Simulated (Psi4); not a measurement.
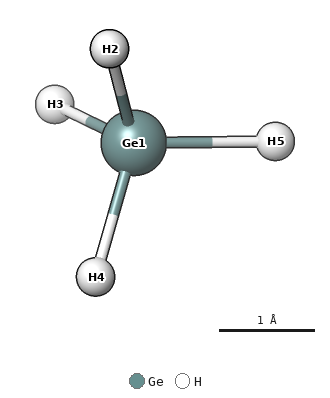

The input geometry (ball-and-stick view, seen at a tilt; atoms are numbered from 1 in the order of the input). Sticks mark near contacts. Bond lengths as drawn: Ge–H 1.53 Å.

**Geometry relaxation, with input and output: GeH4 (part 1 of 2)**

System: GeH4, SMILES [GeH4].
Method: SVWN-RPA/3-21G, RKS (Psi4 1.11).

The geometry comes from this level: PBE0-D4/def2-TZVP.

### The input (input.in)
```
memory 1.6 GB

molecule {
  Ge     0.000100     0.000100     0.000000
  H      1.148100    -0.756300     0.680600
  H     -1.238800    -0.030000     0.904200
  H     -0.329200    -0.669100    -1.340600
  H      0.419800     1.455400    -0.244100
}

set basis 3-21G
set geom_maxiter 60

e, wfn = optimize('svwn', return_wfn=True)
print_variables()
```

Run on 1 thread of Intel Xeon (Granite Rapids), 12 GiB of memory available, shared host.

Command:
```bash
psi4 input.in input.out -n 1
```

### What the program printed
```
Psi4 1.11 release

gradient() will perform analytic gradient computation.

   => Loading Basis Set <=

    Name: 3-21G
    Role: ORBITAL
    Keyword: BASIS

         ---------------------------------------------------------
                                   SCF
                              RKS Reference
                        1 Threads,   1525 MiB Core
         ---------------------------------------------------------

  ==> Geometry <==

    Molecular point group: c1
    Full point group: C1

    Geometry (in Angstrom), charge = 0, multiplicity = 1:

       Center              X                  Y                   Z               Mass
    ------------   -----------------  -----------------  -----------------  -----------------
         GE           0.000006464355     0.000005171484    -0.000001292871    73.921177761000
         H            1.148006464355    -0.756394828516     0.680598707129     1.007825032230
         H           -1.238893535645    -0.030094828516     0.904198707129     1.007825032230
         H           -0.329293535645    -0.669194828516    -1.340601292871     1.007825032230
         H            0.419706464355     1.455305171484    -0.244101292871     1.007825032230

  Running in c1 symmetry.

  Rotational constants: A =      2.66565  B =      2.66516  C =      2.66501 [cm^-1]
  Rotational constants: A =  79914.03935  B =  79899.33931  C =  79894.92868 [MHz]
  Nuclear repulsion =   45.420424199804401

  Charge       = 0
  Multiplicity = 1
  Electrons    = 36
  Nalpha       = 18
  Nbeta        = 18

  ==> Algorithm <==

  SCF Algorithm Type is DF.
  DIIS enabled.
  MOM disabled.
  Fractional occupation disabled.
  Guess Type is SAD.
  Energy threshold   = 1.00e-08
  Density threshold  = 1.00e-08
  Integral threshold = 1.00e-12

  ==> Primary Basis <==

  Basis Set: 3-21G
    Blend: 3-21G
    Number of shells: 18
    Number of basis functions: 31
    Number of Cartesian functions: 31
    Spherical Harmonics?: false
    Max angular momentum: 2

  ==> DFT Potential <==

   => LibXC <=

    Version 7.1.2

   => Composite Functional: SVWN <=

    Slater exchange
    Vosko, Wilk & Nusair (VWN5_RPA)

    Deriv               =              1
    GGA                 =          FALSE
    Meta                =          FALSE

    Exchange Hybrid     =          FALSE
    MP2 Hybrid          =          FALSE

   => Exchange Functionals <=

    1.0000         XC_LDA_X

   => Correlation Functionals <=

    1.0000   XC_LDA_C_VWN_RPA

   => LibXC Density Thresholds  <==

    XC_LDA_C_VWN_RPA:  1.00E-15
    XC_LDA_X:  1.00E-15

   => Molecular Quadrature <=

    Radial Scheme          =       TREUTLER
    Pruning Scheme         =           NONE
    Nuclear Scheme         =       TREUTLER

    Blocking Scheme        =         OCTREE
    BS radius alpha        =              1
    Pruning alpha          =              1
    Radial Points          =             75
    Spherical Points       =            302
    Total Points           =         109042
    Total Blocks           =            877
    Max Points             =            256
    Max Functions          =             31
    Weights Tolerance      =       1.00E-15

   => Loading Basis Set <=

    Name: (3-21G AUX)
    Role: JKFIT
    Keyword: DF_BASIS_SCF

  ==> Integral Setup <==

  DFHelper Memory: AOs need 0.005 GiB; user supplied 1.097 GiB.
  SCF_SUBTYPE=INCORE selected. In-core MEM_DF algorithm will be used.
  Using in-core AOs.

  ==> MemDFJK: Density-Fitted J/K Matrices <==

    J tasked:                   Yes
    K tasked:                    No
    wK tasked:                   No
    Memory [MiB]:              1123
    Algorithm:                 Core
    Schwarz Cutoff:           1E-12
    Mask sparsity (%):       0.0000
    Fitting Condition:        1E-10

   => Auxiliary Basis Set <=

  Basis Set: (3-21G AUX)
    Blend: DEF2-UNIVERSAL-JKFIT
    Number of shells: 84
    Number of basis functions: 451
    Number of Cartesian functions: 451
    Spherical Harmonics?: false
    Max angular momentum: 5

  Cached 100.0% of DFT collocation blocks in 0.020 [GiB].

  Minimum eigenvalue in the overlap matrix is 1.3114759913E-02.
  Reciprocal condition number of the overlap matrix is 3.3381445229E-03.
    Using symmetric orthogonalization.

  ==> Pre-Iterations <==

  SCF Guess: Superposition of Atomic Densities via on-the-fly atomic UHF (no occupation information).

   -------------------------
    Irrep   Nso     Nmo
   -------------------------
     A         31      31
   -------------------------
    Total      31      31
   -------------------------

  ==> Iterations <==

                           Total Energy        Delta E     RMS |[F,P]|

   @DF-RKS iter SAD: -2063.72787355716810   -2.06373e+03   0.00000e+00
   @DF-RKS iter   1: -2066.22026539780427   -2.49239e+00   3.44838e-02 ADIIS/DIIS
   @DF-RKS iter   2: -2066.38147841078353   -1.61213e-01   2.72756e-02 ADIIS/DIIS
   @DF-RKS iter   3: -2066.86235948964941   -4.80881e-01   2.15049e-03 ADIIS/DIIS
   @DF-RKS iter   4: -2066.86546026247015   -3.10077e-03   1.38332e-04 ADIIS/DIIS
   @DF-RKS iter   5: -2066.86547698442882   -1.67220e-05   2.14569e-05 DIIS
   @DF-RKS iter   6: -2066.86547736231933   -3.77891e-07   1.04952e-06 DIIS
   @DF-RKS iter   7: -2066.86547736326429   -9.44965e-10   4.63761e-08 DIIS
   @DF-RKS iter   8: -2066.86547736326747   -3.18323e-12   2.58491e-08 DIIS
   @DF-RKS iter   9: -2066.86547736326656    9.09495e-13   3.77524e-10 DIIS
  Energy and wave function converged.

  ==> Post-Iterations <==

   Electrons on quadrature grid:
      Ntotal   =   35.9999988254 ; deviation = -1.175e-06

    Orbital Energies [Eh]
    ---------------------

    Doubly Occupied:

       1A   -393.689209     2A    -48.823212     3A    -43.373761
       4A    -43.373761     5A    -43.373761     6A     -5.861435
       7A     -4.070370     8A     -4.070370     9A     -4.070369
      10A     -0.962493    11A     -0.962490    12A     -0.962487
      13A     -0.953996    14A     -0.953994    15A     -0.530657
      16A     -0.323216    17A     -0.323191    18A     -0.323180

    Virtual:

      19A      0.024414    20A      0.024423    21A      0.024455
      22A      0.059594    23A      0.218716    24A      0.220832
      25A      0.220843    26A      0.220848    27A      1.024534
      28A      1.024546    29A      1.024555    30A      1.028598
      31A      7.934902

    Final Occupation by Irrep:
              A
    DOCC [    18 ]
    NA   [    18 ]
    NB   [    18 ]

  @DF-RKS Final Energy: -2066.86547736326656

   => Energetics <=

    Nuclear Repulsion Energy =             45.4204241998044012
    One-Electron Energy =               -2977.6431123129750631
    Two-Electron Energy =                 943.3283392374579535
    DFT Exchange-Correlation Energy =     -77.9711284875539263
    Empirical Dispersion Energy =           0.0000000000000000
    VV10 Nonlocal Energy =                  0.0000000000000000
    Total Energy =                      -2066.8654773632665638

Computation Completed

Properties will be evaluated at   0.000000,   0.000000,   0.000000 [a0]

Properties computed using the SCF density matrix

 Multipole Moments:

 ------------------------------------------------------------------------------------
     Multipole            Electronic (a.u.)      Nuclear  (a.u.)        Total (a.u.)
 ------------------------------------------------------------------------------------

 L = 1.  Multiply by 2.5417464519 to convert [e a0] to [Debye]
 Dipole X            :          0.0006474           -0.0005051            0.0001423
 Dipole Y            :          0.0004900           -0.0004041            0.0000859
 Dipole Z            :         -0.0001131            0.0001010           -0.0000120
 Magnitude           :                                                    0.0001666

 ------------------------------------------------------------------------------------

	total time  =          1 seconds =       0.02 minutes

         ------------------------------------------------------------
                                   SCF GRAD
         ------------------------------------------------------------

  ==> Geometry <==

    Molecular point group: c1
    Full point group: C1

    Geometry (in Angstrom), charge = 0, multiplicity = 1:

       Center              X                  Y                   Z               Mass
    ------------   -----------------  -----------------  -----------------  -----------------
         GE           0.000006464355     0.000005171484    -0.000001292871    73.921177761000
         H            1.148006464355    -0.756394828516     0.680598707129     1.007825032230
         H           -1.238893535645    -0.030094828516     0.904198707129     1.007825032230
         H           -0.329293535645    -0.669194828516    -1.340601292871     1.007825032230
         H            0.419706464355     1.455305171484    -0.244101292871     1.007825032230

  Nuclear repulsion =   45.420424199804401

  ==> Basis Set <==

  Basis Set: 3-21G
    Blend: 3-21G
    Number of shells: 18
    Number of basis functions: 31
    Number of Cartesian functions: 31
    Spherical Harmonics?: false
    Max angular momentum: 2

  ==> DFJKGrad: Density-Fitted SCF Gradients <==

    Gradient:                    1
    J tasked:                  Yes
    K tasked:                   No
    wK tasked:                  No
    Integrals threads:           1
    Memory [MiB]:             1144
    Schwarz Cutoff:          1E-12
    Fitting Condition:       1E-10

   => Auxiliary Basis Set <=

  Basis Set: (3-21G AUX)
    Blend: DEF2-UNIVERSAL-JKFIT
    Number of shells: 84
    Number of basis functions: 451
    Number of Cartesian functions: 451
    Spherical Harmonics?: false
    Max angular momentum: 5

  ==> DFT Potential <==

   => LibXC <=

    Version 7.1.2

   => Composite Functional: SVWN <=

    Slater exchange
    Vosko, Wilk & Nusair (VWN5_RPA)

    Deriv               =              1
    GGA                 =          FALSE
    Meta                =          FALSE

    Exchange Hybrid     =          FALSE
    MP2 Hybrid          =          FALSE

   => Exchange Functionals <=

    1.0000         XC_LDA_X

   => Correlation Functionals <=

    1.0000   XC_LDA_C_VWN_RPA

   => LibXC Density Thresholds  <==

    XC_LDA_C_VWN_RPA:  1.00E-15
    XC_LDA_X:  1.00E-15

   => Molecular Quadrature <=

    Radial Scheme          =       TREUTLER
    Pruning Scheme         =           NONE
    Nuclear Scheme         =       TREUTLER

    Blocking Scheme        =         OCTREE
    BS radius alpha        =              1
    Pruning alpha          =              1
    Radial Points          =             75
    Spherical Points       =            302
    Total Points           =         109042
    Total Blocks           =            877
    Max Points             =            256
    Max Functions          =             31
    Weights Tolerance      =       1.00E-15

  -Total Gradient:
     Atom            X                  Y                   Z
    ------   -----------------  -----------------  -----------------
       1        0.000018049151    -0.000008223709     0.000011426919
       2       -0.000784830470     0.000498577553    -0.000455343805
       3        0.000832307339     0.000013073731    -0.000607186845
       4        0.000213610073     0.000436827165     0.000890267516
       5       -0.000281225817    -0.000939373093     0.000161666316

	total time  =          0 seconds =       0.00 minutes

    			-----------------------------------------

    			 OPTKING 3.0: for geometry optimizations

    			        with contributions from

    			-----------------------------------------

	                            ===> Fragment 1 <==

	 Z (Atomic Numbers)          Masses                          Geom
	      32.000000            73.921178          0.00001222  0.00000977 -0.00000244
	       1.000000             1.007825          2.16941781 -1.42937907  1.28614516
	       1.000000             1.007825         -2.34116948 -0.05687098  1.70868792
	       1.000000             1.007825         -0.62227460 -1.26459495 -2.53336929
	       1.000000             1.007825          0.79313027  2.75012820 -0.46128459

	 - Coordinate -           - BOHR/RAD -       - ANG/DEG -
	 R(1,2)           =         2.898905           1.534034
	 R(1,3)           =         2.898964           1.534065
	 R(1,4)           =         2.899037           1.534104
	 R(1,5)           =         2.899132           1.534155
	 B(2,1,3)         =         1.910478         109.462303
	 B(2,1,4)         =         1.910547         109.466308
	 B(2,1,5)         =         1.910915         109.487379
	 B(3,1,4)         =         1.910447         109.460525
	 B(3,1,5)         =         1.910628         109.470914
	 B(4,1,5)         =         1.910785         109.479891
	 O(2,1,3,4)       =         0.955651          54.754784
	 O(2,1,3,5)       =        -0.955193         -54.728519
	 O(2,1,4,5)       =         0.955045          54.720024
	 O(3,1,2,4)       =        -0.955702         -54.757676
	 O(3,1,2,5)       =         0.955337          54.736755
	 O(3,1,4,5)       =        -0.955433         -54.742279
	 O(4,1,2,3)       =         0.955667          54.755673
	 O(4,1,2,5)       =        -0.955110         -54.723769
	 O(4,1,3,5)       =         0.955355          54.737788
	 O(5,1,2,3)       =        -0.955118         -54.724217
	 O(5,1,2,4)       =         0.954926          54.713237
	 O(5,1,3,4)       =        -0.955264         -54.732595

	        --- Internal Coordinate Step in ANG or DEG, aJ/ANG or AJ/DEG ---
	-------------------------------------------------------------------------------
	           Coordinate      Previous         Force          Change          New
	           ----------      --------        ------          ------        ------
	               R(1,2)       1.53403        0.00853        0.00354       1.53758
	               R(1,3)       1.53407        0.00849        0.00353       1.53760
	               R(1,4)       1.53410        0.00836        0.00347       1.53758
	               R(1,5)       1.53415        0.00819        0.00340       1.53756
	             B(2,1,3)     109.46230        0.00000        0.00399     109.46629
	             B(2,1,4)     109.46631        0.00000        0.00183     109.46814
	             B(2,1,5)     109.48738       -0.00000       -0.00610     109.48128
	             B(3,1,4)     109.46052       -0.00000        0.00183     109.46235
	             B(3,1,5)     109.47091        0.00000        0.00085     109.47177
	             B(4,1,5)     109.47989       -0.00000       -0.00240     109.47749
	           O(2,1,3,4)      54.75478       -0.00000       -0.00673      54.74805
	           O(2,1,3,5)     -54.72852       -0.00000       -0.00169     -54.73021
	           O(2,1,4,5)      54.72002        0.00000        0.00547      54.72550
	           O(3,1,2,4)     -54.75768        0.00000        0.00673     -54.75095
	           O(3,1,2,5)      54.73676       -0.00000       -0.00179      54.73496
	           O(3,1,4,5)     -54.74228        0.00000        0.00148     -54.74080
	           O(4,1,2,3)      54.75567       -0.00000       -0.00565      54.75002
	           O(4,1,2,5)     -54.72377       -0.00000       -0.00362     -54.72739
	           O(4,1,3,5)      54.73779        0.00000        0.00014      54.73793
	           O(5,1,2,3)     -54.72422       -0.00000       -0.00325     -54.72747
	           O(5,1,2,4)      54.71324        0.00000        0.00758      54.72082
	           O(5,1,3,4)     -54.73260        0.00000       -0.00063     -54.73323
	-------------------------------------------------------------------------------

	                                 ==> Convergence Check <==

	Measures of convergence in internal coordinates in au.

	Criteria marked as inactive (o), active & met (*), and active & unmet ( ).

	----------------------------------------------------------------------------------------------~
	   Step    Total Energy     Delta E     Max Force     RMS Force      Max Disp      RMS Disp   ~
	----------------------------------------------------------------------------------------------~
	  Convergence Criteria     1.00e-06 *    3.00e-04 *             o    1.20e-03 *             o~
	----------------------------------------------------------------------------------------------~
	     1   -2066.86547736   -2.07e+03      1.03e-03      4.34e-04 o    6.70e-03      2.81e-03 o  ~
	----------------------------------------------------------------------------------------------

Next Geometry in Ang
	Fragment 1 (Ang)

	   Ge  -0.0000211205  -0.0000038408  -0.0000015327
	    H   1.1506999012  -0.7580694952   0.6821450984
	    H  -1.2417798018  -0.0301360986   0.9062694156
	    H  -0.3300406735  -0.6706701969  -1.3436680012
	    H   0.4206740164   1.4585054888  -0.2446514445

    Structure for next step:
    Molecular point group: c1
    Full point group: C1

    Geometry (in Angstrom), charge = 0, multiplicity = 1:

    GE           0.000004681175     0.000004588899    -0.000001308378
    H            1.150725702840    -0.758061065491     0.682145322821
    H           -1.241754000154    -0.030127668863     0.906269640013
    H           -0.330014871895    -0.670661767162    -1.343667776833
    H            0.420699818010     1.458513918492    -0.244651220123

gradient() will perform analytic gradient computation.

   => Loading Basis Set <=

    Name: 3-21G
    Role: ORBITAL
    Keyword: BASIS
```

Time and hardware: the Psi4 run behind this (5 atoms in its input) took 2.9 s (wall time) on one thread of Intel Xeon 6975P-C (Granite Rapids). The machine was shared, so the time is rough.
